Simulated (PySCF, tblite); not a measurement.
# C4H4N2: changes of charge

What do calculations give for the changes of charge of C4H4N2 (`c1ccnnc1`)?

Programs: tblite 0.8.0 and PySCF 2.14.0, with routines of our own; each step states its level. All values are computed. Atoms count from 0.

## (1) The starting structure

10 atoms, charge 0, multiplicity 1; geometry from: start built from the parent or by distance geometry.

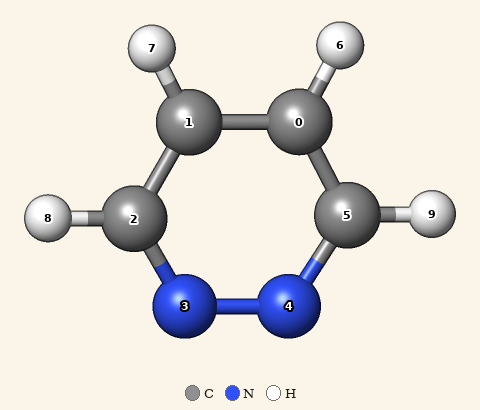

The starting geometry (carbon grey, nitrogen blue, hydrogen white).

## (2) Geometry optimisation with GFN2-xTB

The job: settings as JSON, then the geometry in Å.

```
{"job": {"kind": "relax", "xc": "GFN2-xTB", "basis": "xTB"}, "charge": 0, "multiplicity": 1}
C      0.701300     0.767100     0.055900
C     -0.702000     0.742500     0.020700
C     -1.350900    -0.483600    -0.044600
N     -0.638400    -1.588100    -0.139100
N      0.682800    -1.567000    -0.090200
C      1.380100    -0.407200    -0.022200
H      1.176000     1.741600     0.122500
H     -1.237300     1.673800     0.107700
H     -2.451300    -0.492700    -0.061400
H      2.457400    -0.377200     0.005600
```

Command:

```
> OMP_NUM_THREADS=1 python redox_run.py task.json out
```

The driver reads the jobs from task.json and runs them one after another.

The program printed:

```text
step      E/eV     max force
  0    -445.83214    2.199
  1    -445.91710    1.000
  2    -445.95764    0.796
  3    -446.02219    0.495
  4    -446.03934    0.361
  5    -446.04908    0.193
  6    -446.05270    0.172
  7    -446.05465    0.117
  8    -446.05542    0.069
  9    -446.05595    0.051
 10    -446.05616    0.028
 11    -446.05621    0.012
 12    -446.05622    0.008
```

Relaxation path:

| step | energy from step 0 (eV) | largest force (eV/Å) |
| --- | --- | --- |
| 0 | 0.0000 | 2.1986 |
| 1 | -0.0850 | 0.9995 |
| 2 | -0.1255 | 0.7960 |
| 3 | -0.1901 | 0.4952 |
| 4 | -0.2072 | 0.3610 |
| 5 | -0.2169 | 0.1932 |
| 6 | -0.2206 | 0.1718 |
| 7 | -0.2225 | 0.1167 |
| 8 | -0.2233 | 0.0686 |
| 9 | -0.2238 | 0.0511 |
| 10 | -0.2240 | 0.0283 |
| 11 | -0.2241 | 0.0116 |
| 12 | -0.2241 | 0.0083 |

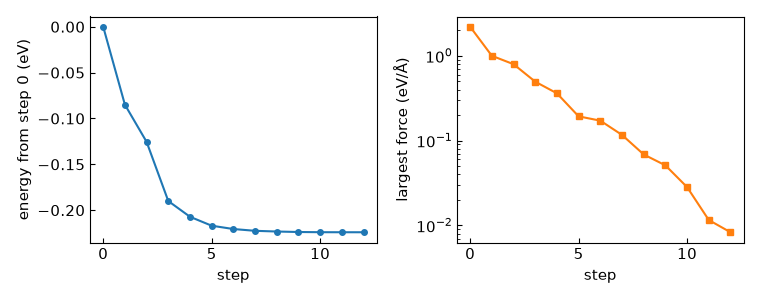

Energy and force, step by step.

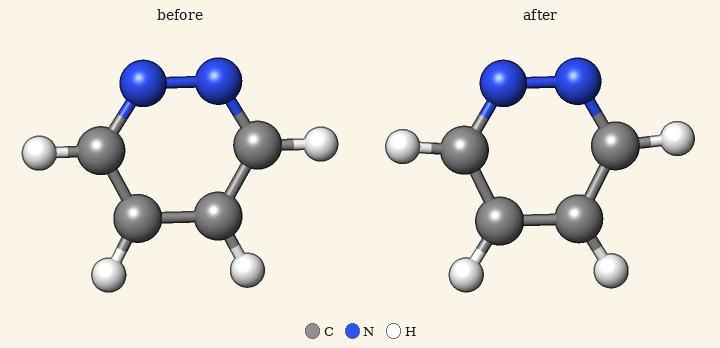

Before and after, at one scale.

Close pairs (by a distance rule), those that changed most:

| bond | before (Å) | after (Å) | change (Å) |
| --- | --- | --- | --- |
| N4–C5 | 1.355 | 1.319 | -0.036 |
| C0–C5 | 1.359 | 1.394 | +0.036 |
| N3–N4 | 1.322 | 1.298 | -0.024 |
| C0–C1 | 1.404 | 1.381 | -0.023 |
| C2–H8 | 1.101 | 1.081 | -0.020 |
| C0–H6 | 1.086 | 1.080 | -0.006 |
| C1–C2 | 1.389 | 1.394 | +0.006 |
| C5–H9 | 1.078 | 1.081 | +0.003 |

The end geometry stands in the next job.

## (3) Vibrational analysis with GFN2-xTB

The job: settings as JSON, then the geometry in Å.

```
{"job": {"kind": "ir", "xc": "GFN2-xTB", "basis": "xTB"}, "charge": 0, "multiplicity": 1}
C      0.674819     0.823565     0.056915
C     -0.705436     0.795250     0.042104
C     -1.306135    -0.459645    -0.051049
N     -0.613994    -1.579630    -0.122333
N      0.684102    -1.553429    -0.103413
C      1.328161    -0.406175    -0.016344
H      1.227003     1.749077     0.123156
H     -1.296819     1.696742     0.100356
H     -2.380579    -0.577188    -0.069864
H      2.406641    -0.479257    -0.004583
```

The program printed:

```text
mode    cm-1     km/mol
  1     301.5      7.08
  2     324.2      0.00
  3     597.0      0.08
  4     637.6      2.93
  5     725.6      8.50
  6     729.3      0.00
  7     910.8      0.00
  8     923.1      0.64
  9     935.7      0.00
 10    1017.8      6.20
 11    1081.3     19.25
 12    1097.8      0.70
 13    1107.0     13.63
 14    1148.3      1.33
 15    1205.9      1.36
 16    1235.6      0.04
 17    1378.4      3.55
 18    1411.8     25.70
 19    1540.7      7.79
 20    1541.2      5.48
 21    3068.5      3.98
 22    3071.9      7.29
 23    3077.5     64.82
 24    3086.6     33.27
ZPE 192.329  H(298)-E 206.576  G(298)-E 121.697 kJ/mol  S 284.68 J/(mol K)
```

The strongest bands and the atoms that carry them (share of the mass-weighted mode):

| cm⁻¹ | km/mol | atoms |
| --- | --- | --- |
| 726 | 8.5 | H7 27 %, H6 27 %, H9 17 %, H8 17 % |
| 1081 | 19.2 | N4 17 %, N3 17 %, C5 16 %, C2 15 % |
| 1107 | 13.6 | H9 26 %, H8 26 % |
| 1412 | 25.7 | C5 20 %, C2 20 %, N3 14 %, N4 14 % |
| 1541 | 7.8 | C2 28 %, C5 28 %, C0 13 %, C1 10 % |
| 3072 | 7.3 | H8 42 %, H9 41 % |
| 3078 | 64.8 | H6 25 %, H7 24 %, H9 22 %, H8 21 % |
| 3087 | 33.3 | H7 42 %, H6 40 % |

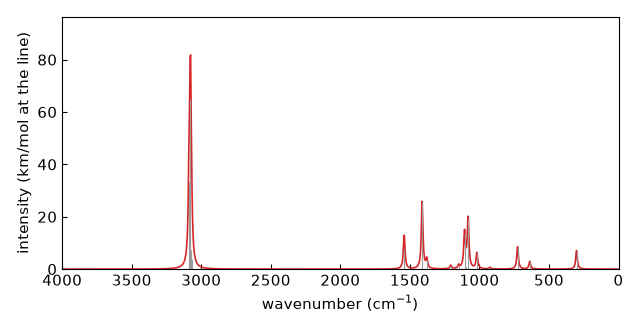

The infrared spectrum from these modes, unscaled. Lines are broadened to a width of 14 cm⁻¹ (Lorentzian).

## (4) Geometry optimisation at PBE0-D3(BJ)/def2-SVP

The job, as its differences from that of step 3:

```diff
@@ -1,2 +1,2 @@
-{"job": {"kind": "ir", "xc": "GFN2-xTB", "basis": "xTB"}, "charge": 0, "multiplicity": 1}
+{"job": {"xc": "PBE0", "basis": "def2-SVP", "d3": "d3bj", "grid": 1, "kind": "geom"}, "charge": 0, "multiplicity": 1}
 C      0.674819     0.823565     0.056915
```

The program printed:

```text
step   0  E = -263.79138176  max force = 0.012998
step   1  E = -263.79246178  max force = 0.002496
step   2  E = -263.79247245  max force = 0.000246
optimisation converged
```

It took 21 s on 1 thread of Intel Xeon Platinum 8259CL at 2.50GHz, shared host; peak memory 0.43 GiB.

The steps of the relaxation:

| step | energy from step 0 (eV) | largest force component (eV/Å) |
| --- | --- | --- |
| 0 | 0.0000 | 0.6684 |
| 1 | -0.0294 | 0.1283 |
| 2 | -0.0297 | 0.0126 |

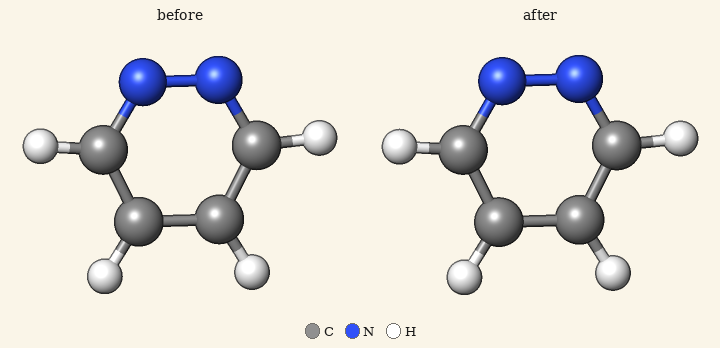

The geometry before (left) and after (right).

Close pairs (by a distance rule), those that changed most:

| bond | before (Å) | after (Å) | change (Å) |
| --- | --- | --- | --- |
| N3–N4 | 1.298 | 1.316 | +0.017 |
| C2–H8 | 1.081 | 1.094 | +0.013 |
| C5–H9 | 1.081 | 1.094 | +0.013 |
| C1–H7 | 1.080 | 1.092 | +0.013 |
| C0–H6 | 1.080 | 1.092 | +0.013 |
| C2–N3 | 1.319 | 1.329 | +0.011 |
| N4–C5 | 1.319 | 1.329 | +0.011 |
| C0–C1 | 1.381 | 1.383 | +0.003 |

The end geometry stands in the next job.

| at the end point | value |
| --- | --- |
| point group (found at 0.08 Å tolerance) | C2v |
| rotational constants (GHz, main isotopes) | 6.285, 6.012, 3.073 |
| dipole moment (D) | 4.12 |

## (5) Harmonic vibrations (C4H4N2): PBE0-D3(BJ)/def2-SVP

The job: settings as JSON, then the geometry in Å.

```
{"job": {"xc": "PBE0", "basis": "def2-SVP", "d3": "d3bj", "grid": 2, "kind": "hessian"}, "charge": 0, "multiplicity": 1}
C      0.676470     0.824346     0.067352
C     -0.706570     0.796618     0.050176
C     -1.308491    -0.459665    -0.054816
N     -0.622609    -1.595404    -0.136983
N      0.693003    -1.569027    -0.120416
C      1.330626    -0.406797    -0.021913
H      1.239973     1.756868     0.145746
H     -1.308752     1.705779     0.114046
H     -2.397372    -0.568386    -0.074977
H      2.423149    -0.471811    -0.014780
```

The program printed:

```text
coarse grid: 8952 points
cycle   1  E = -263.7443549993  dE =  9.799e-01  |g| = 2.468e-01  |ddm| = 3.722e+00
cycle   2  E = -263.7543924384  dE = -1.004e-02  |g| = 1.563e-01  |ddm| = 5.852e-01
cycle   3  E = -263.7582709424  dE = -3.879e-03  |g| = 1.003e-01  |ddm| = 2.763e-01
cycle   4  E = -263.7604635114  dE = -2.193e-03  |g| = 2.435e-02  |ddm| = 9.849e-02
cycle   5  E = -263.7606047864  dE = -1.413e-04  |g| = 7.869e-03  |ddm| = 3.179e-02
cycle   6  E = -263.7606212225  dE = -1.644e-05  |g| = 1.971e-03  |ddm| = 9.950e-03
cycle   7  E = -263.7606222482  dE = -1.026e-06  |g| = 1.829e-04  |ddm| = 2.281e-03
final grid: 88304 points
cycle   8  E = -263.7924738894  dE = -1.935e-05  |g| = 5.095e-03  |ddm| = 2.007e-02
cycle   9  E = -263.7924747797  dE = -8.903e-07  |g| = 4.921e-03  |ddm| = 1.136e-02
cycle  10  E = -263.7924808771  dE = -6.097e-06  |g| = 9.019e-04  |ddm| = 5.692e-03
cycle  11  E = -263.7924810659  dE = -1.887e-07  |g| = 2.462e-04  |ddm| = 1.021e-03
cycle  12  E = -263.7924810801  dE = -1.422e-08  |g| = 5.814e-05  |ddm| = 2.668e-04
cycle  13  E = -263.7924810809  dE = -7.650e-10  |g| = 1.999e-05  |ddm| = 7.713e-05
cycle  14  E = -263.7924810810  dE = -1.135e-10  |g| = 1.897e-06  |ddm| = 2.150e-05
cycle  15  E = -263.7924810810  dE =  1.364e-12  |g| = 1.333e-06  |ddm| = 3.299e-06
converged SCF energy = -263.7924810810

mode    cm-1
  1     379.3
  2     380.2
  3     632.4
  4     686.1
  5     766.9
  6     786.0
  7     948.9
  8     994.7
  9    1035.8
 10    1054.6
 11    1055.9
 12    1091.7
 13    1113.2
 14    1168.9
 15    1263.0
 16    1315.3
 17    1446.5
 18    1499.1
 19    1650.9
 20    1655.9
 21    3202.5
 22    3206.3
 23    3221.5
 24    3234.3
ZPE 202.109  H(298)-E 215.632  G(298)-E 131.925 kJ/mol  S 280.75 J/(mol K)
```

Run time: 3.4 min. Hardware: 1 thread of Intel Xeon Platinum 8259CL at 2.50GHz, shared host; peak memory 1.5 GiB.

Zero-point energy 202.11 kJ/mol (xTB gave 192.33).

## (6) Single point (C4H4N2): wB97X-D3(BJ)/ma-def2-TZVP

Geometry: PBE0-D3(BJ)/def2-SVP.

The job, as its differences from that of step 5:

```diff
@@ -1,2 +1,2 @@
-{"job": {"xc": "PBE0", "basis": "def2-SVP", "d3": "d3bj", "grid": 2, "kind": "hessian"}, "charge": 0, "multiplicity": 1}
+{"job": {"kind": "sp", "xc": "wB97X", "basis": "ma-def2-TZVP", "d3": "d3bj", "grid": 2}, "charge": 0, "multiplicity": 1}
 C      0.676470     0.824346     0.067352
```

The program printed:

```text
coarse grid: 8952 points
cycle   1  E = -264.4696509506  dE =  1.273e+00  |g| = 3.394e-01  |ddm| = 2.830e+00
cycle   2  E = -264.4918661051  dE = -2.222e-02  |g| = 2.304e-01  |ddm| = 1.185e+00
cycle   3  E = -264.5013661419  dE = -9.500e-03  |g| = 9.246e-02  |ddm| = 2.462e-01
cycle   4  E = -264.5032689509  dE = -1.903e-03  |g| = 1.923e-02  |ddm| = 1.117e-01
cycle   5  E = -264.5033673904  dE = -9.844e-05  |g| = 5.916e-03  |ddm| = 3.773e-02
cycle   6  E = -264.5033786954  dE = -1.131e-05  |g| = 1.552e-03  |ddm| = 1.045e-02
cycle   7  E = -264.5033799410  dE = -1.246e-06  |g| = 6.878e-04  |ddm| = 4.653e-03
final grid: 88304 points
cycle   8  E = -264.4837730142  dE = -3.729e-05  |g| = 1.898e-03  |ddm| = 6.688e-02
cycle   9  E = -264.4837738300  dE = -8.158e-07  |g| = 7.991e-04  |ddm| = 6.335e-03
cycle  10  E = -264.4837739803  dE = -1.503e-07  |g| = 2.615e-04  |ddm| = 1.258e-03
cycle  11  E = -264.4837740038  dE = -2.356e-08  |g| = 8.870e-05  |ddm| = 5.868e-04
cycle  12  E = -264.4837740066  dE = -2.733e-09  |g| = 4.103e-05  |ddm| = 1.416e-04
converged SCF energy = -264.4837740066
```

It took 23 s on 1 thread of Intel Xeon Platinum 8259CL at 2.50GHz, shared host; peak memory 0.96 GiB.

Orbitals, density, ELF and potential are computed afterwards from the orbital file.

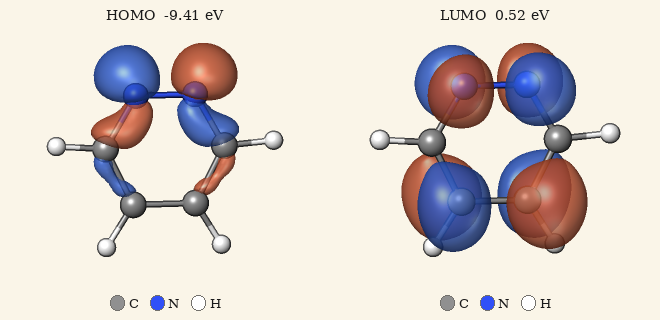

wB97X/ma-def2-TZVP orbitals near the gap, drawn at the value that encloses 70 % of each; the two colours are the two signs.

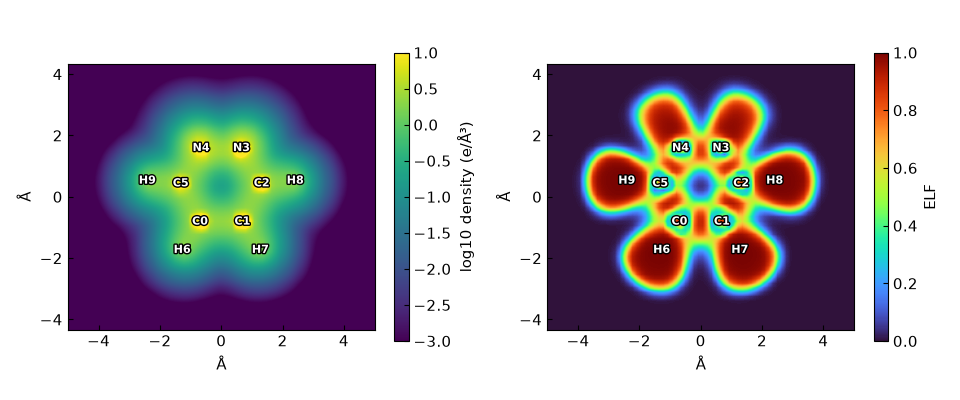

Density (left) and ELF (right) in a plane through or near 10 of the atoms.

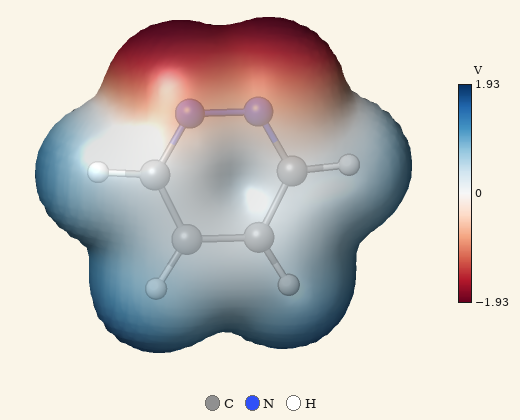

The potential that a unit positive charge feels on the 0.002 e/bohr³ surface, from -1.93 V near N4 to 1.51 V near H7.

## (7) Single point (C₄H₄N₂+ (doublet)): wB97X-D3(BJ)/ma-def2-TZVP

Geometry: PBE0-D3(BJ)/def2-SVP, that of another charge or spin state.

The job, as its differences from that of step 6:

```diff
@@ -1,2 +1,2 @@
-{"job": {"kind": "sp", "xc": "wB97X", "basis": "ma-def2-TZVP", "d3": "d3bj", "grid": 2}, "charge": 0, "multiplicity": 1}
+{"job": {"kind": "sp", "xc": "wB97X", "basis": "ma-def2-TZVP", "d3": "d3bj", "grid": 2}, "charge": 1, "multiplicity": 2}
 C      0.676470     0.824346     0.067352
```

The program printed:

```text
final grid: 88304 points
cycle   1  E = -264.0736672096  dE = -3.755e-04  |g| = 3.996e-01  |ddm| = 6.596e-01
cycle   2  E = -264.0354897320  dE =  3.818e-02  |g| = 4.860e-01  |ddm| = 5.038e-01
cycle   3  E = -264.1459436344  dE = -1.105e-01  |g| = 2.778e-02  |ddm| = 3.008e-01
cycle   4  E = -264.1464849271  dE = -5.413e-04  |g| = 1.033e-02  |ddm| = 3.661e-02
cycle   5  E = -264.1466290484  dE = -1.441e-04  |g| = 3.363e-03  |ddm| = 1.847e-02
cycle   6  E = -264.1466658958  dE = -3.685e-05  |g| = 1.591e-03  |ddm| = 9.636e-03
cycle   7  E = -264.1466740697  dE = -8.174e-06  |g| = 8.559e-04  |ddm| = 4.356e-03
cycle   8  E = -264.1466758139  dE = -1.744e-06  |g| = 4.649e-04  |ddm| = 1.554e-03
cycle   9  E = -264.1466768932  dE = -1.079e-06  |g| = 2.376e-04  |ddm| = 1.736e-03
cycle  10  E = -264.1466770710  dE = -1.778e-07  |g| = 2.425e-04  |ddm| = 6.365e-04
cycle  11  E = -264.1466771471  dE = -7.603e-08  |g| = 4.972e-05  |ddm| = 4.721e-04
cycle  12  E = -264.1466771513  dE = -4.259e-09  |g| = 4.527e-05  |ddm| = 1.278e-04
converged SCF energy = -264.1466771513
```

It took 36 s on 1 thread of Intel Xeon Platinum 8259CL at 2.50GHz, shared host; peak memory 1.1 GiB.

## (8) Relaxing the molecule with GFN2-xTB

This step treats C₄H₄N₂+ (doublet), labelled `[CH]1C=CN=[N+]=C1` (the label fixes atoms and charge, not where charge and spin sit).

The job: settings as JSON, then the geometry in Å.

```
{"job": {"kind": "relax", "xc": "GFN2-xTB", "basis": "xTB"}, "charge": 1, "multiplicity": 2}
C      0.692700     0.818200     0.062100
C     -0.717300     0.805300     0.027200
C     -1.291000    -0.467300    -0.051600
N     -0.625100    -1.580800    -0.157600
N      0.689800    -1.572900    -0.109100
C      1.319600    -0.408500    -0.030700
H      1.240400     1.762700     0.134700
H     -1.297300     1.714800     0.119100
H     -2.388400    -0.575200    -0.076200
H      2.413800    -0.474500    -0.009500
```

The program printed:

```text
step      E/eV     max force
  0    -432.47011    4.400
  1    -432.76588    2.757
  2    -432.86920    0.725
  3    -432.91220    0.656
  4    -432.95303    0.380
  5    -432.95866    0.209
  6    -432.96189    0.111
  7    -432.96279    0.083
  8    -432.96301    0.037
  9    -432.96307    0.030
 10    -432.96315    0.033
 11    -432.96325    0.037
 12    -432.96330    0.021
 13    -432.96331    0.008
```

Along the way:

| step | energy from step 0 (eV) | largest force (eV/Å) |
| --- | --- | --- |
| 0 | 0.0000 | 4.4001 |
| 1 | -0.2958 | 2.7572 |
| 2 | -0.3991 | 0.7249 |
| 3 | -0.4421 | 0.6564 |
| 4 | -0.4829 | 0.3798 |
| 5 | -0.4886 | 0.2091 |
| 6 | -0.4918 | 0.1105 |
| 7 | -0.4927 | 0.0826 |
| 8 | -0.4929 | 0.0368 |
| 9 | -0.4930 | 0.0301 |
| 10 | -0.4930 | 0.0330 |
| 11 | -0.4931 | 0.0367 |
| 12 | -0.4932 | 0.0206 |
| 13 | -0.4932 | 0.0078 |

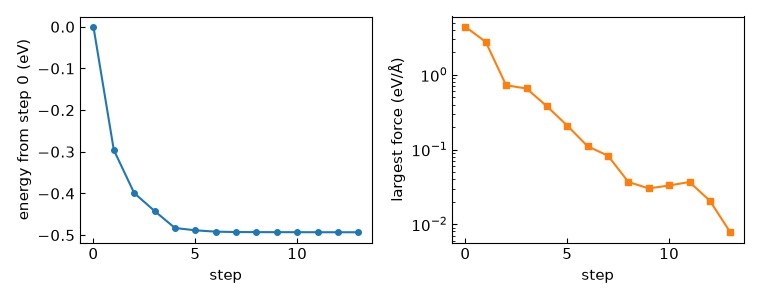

Energy and largest force along the relaxation.

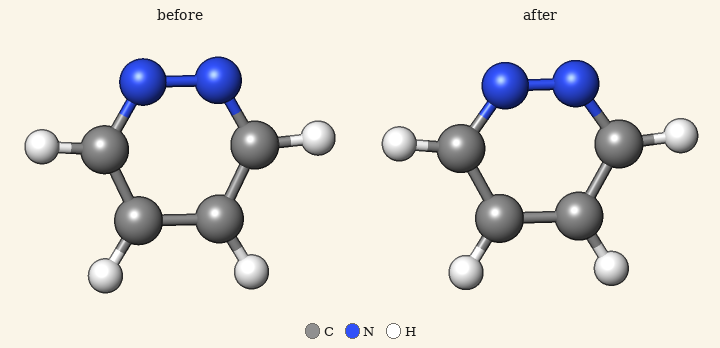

Before and after, at one scale.

Distances of close pairs at the start and the end, largest changes first:

| bond | before (Å) | after (Å) | change (Å) |
| --- | --- | --- | --- |
| N3–N4 | 1.316 | 1.226 | -0.090 |
| C0–C1 | 1.410 | 1.381 | -0.030 |
| C0–C5 | 1.381 | 1.405 | +0.024 |
| C2–H8 | 1.103 | 1.080 | -0.023 |
| N4–C5 | 1.326 | 1.309 | -0.017 |
| C5–H9 | 1.096 | 1.080 | -0.017 |
| C0–H6 | 1.094 | 1.083 | -0.011 |
| C2–N3 | 1.302 | 1.309 | +0.007 |

The next job starts from the end point, and lists it.

## (9) Vibrational analysis with GFN2-xTB

The job: settings as JSON, then the geometry in Å.

```
{"job": {"kind": "ir", "xc": "GFN2-xTB", "basis": "xTB"}, "charge": 1, "multiplicity": 2}
C      0.678401     0.800359     0.058456
C     -0.702025     0.774108     0.042173
C     -1.362132    -0.461441    -0.060193
N     -0.579096    -1.507445    -0.134596
N      0.646117    -1.484326    -0.117464
C      1.387037    -0.409536    -0.024049
H      1.232861     1.727682     0.133312
H     -1.293285     1.679192     0.106846
H     -2.433433    -0.594527    -0.081452
H      2.462748    -0.502236    -0.014653
```

The program printed:

```text
mode    cm-1     km/mol
  1     344.2      6.68
  2     397.9      0.00
  3     596.2     12.31
  4     619.5      4.10
  5     663.3      0.00
  6     750.6     74.20
  7     881.4      0.05
  8     899.8     57.29
  9     902.7      0.00
 10     907.8      0.09
 11    1042.2     16.10
 12    1065.8      7.50
 13    1104.2      3.16
 14    1128.7     21.44
 15    1165.6      0.28
 16    1265.7      0.33
 17    1361.5     47.66
 18    1416.4     24.64
 19    1428.0      5.24
 20    1656.9     37.66
 21    3043.5     19.49
 22    3054.8    109.71
 23    3094.1     91.96
 24    3097.1      0.76
ZPE 190.732  H(298)-E 204.834  G(298)-E 118.714 kJ/mol  S 288.85 J/(mol K)
```

The strongest bands and the atoms that carry them (share of the mass-weighted mode):

| cm⁻¹ | km/mol | atoms |
| --- | --- | --- |
| 751 | 74.2 | H7 28 %, H6 28 %, H9 15 %, H8 15 % |
| 900 | 57.3 | N4 19 %, N3 19 %, C1 18 %, C0 18 % |
| 1129 | 21.4 | H9 15 %, C5 15 %, C2 15 %, H8 15 % |
| 1362 | 47.7 | C0 25 %, C1 25 %, C5 12 %, C2 12 % |
| 1416 | 24.6 | C1 25 %, C0 25 %, N3 11 %, N4 11 % |
| 1657 | 37.7 | N4 37 %, N3 37 %, C1 10 %, C0 10 % |
| 3055 | 109.7 | H7 45 %, H6 45 % |
| 3094 | 92.0 | H8 46 %, H9 45 % |

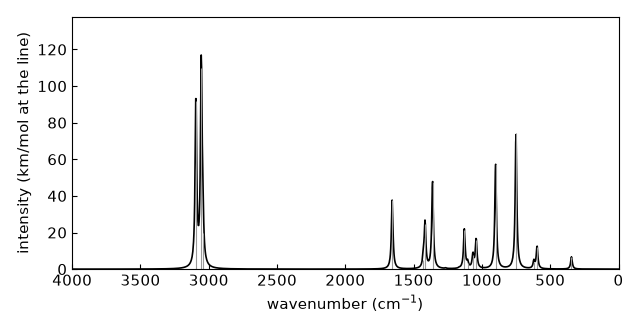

The infrared spectrum from these modes, unscaled. Lines are broadened to a width of 14 cm⁻¹ (Lorentzian).

[end of part 1 of 3]
